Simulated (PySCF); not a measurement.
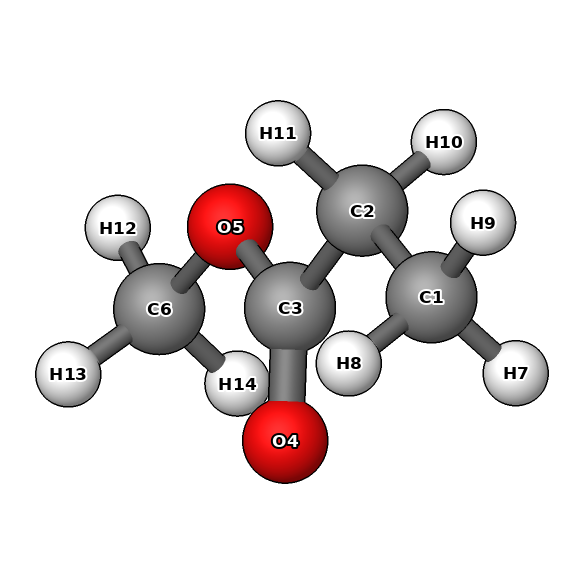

The thickness of each stick grows with its Mayer bond order. The geometry was computed by an optimisation with PBE0-D3(BJ)/def2-TZVP. No frequency run is at hand to confirm it as a minimum. Computed with PBE0/pcSseg-2 (PySCF 2.14.0).

Question. Which bond has the highest Mayer bond order?

Answer. C3–O4, 1.95, at a length of 1.201 Å.

Question. Which bond has the lowest Mayer bond order?

Answer. O5–C6, 0.87, at 1.423 Å.

List the Mayer bond orders of C1–C2, C1–H7, C1–H9, C2–C3, C2–H10, C3–O4, C3–O5, O5–C6, C6–H12, C6–H13 (one bond of each equivalent set).

| bond | Mayer order | length (Å) |
| --- | --- | --- |
| C1–C2 | 1.01 | 1.514 |
| C1–H7 | 0.99 | 1.091 |
| C1–H9 | 1.00 | 1.091 |
| C2–C3 | 0.96 | 1.503 |
| C2–H10 | 0.98 | 1.095 |
| C3–O4 | 1.95 | 1.201 |
| C3–O5 | 1.13 | 1.341 |
| O5–C6 | 0.87 | 1.423 |
| C6–H12 | 0.99 | 1.088 |
| C6–H13 | 1.00 | 1.091 |

Timing: a run of the PBE0/pcSseg-2 NMR shielding calculation behind this (14 atoms in its input) took 38 s (wall time) on 2 threads of AMD EPYC 7R43, with a peak memory of 2.1 GiB. The host was shared with other jobs, which can slow a run.
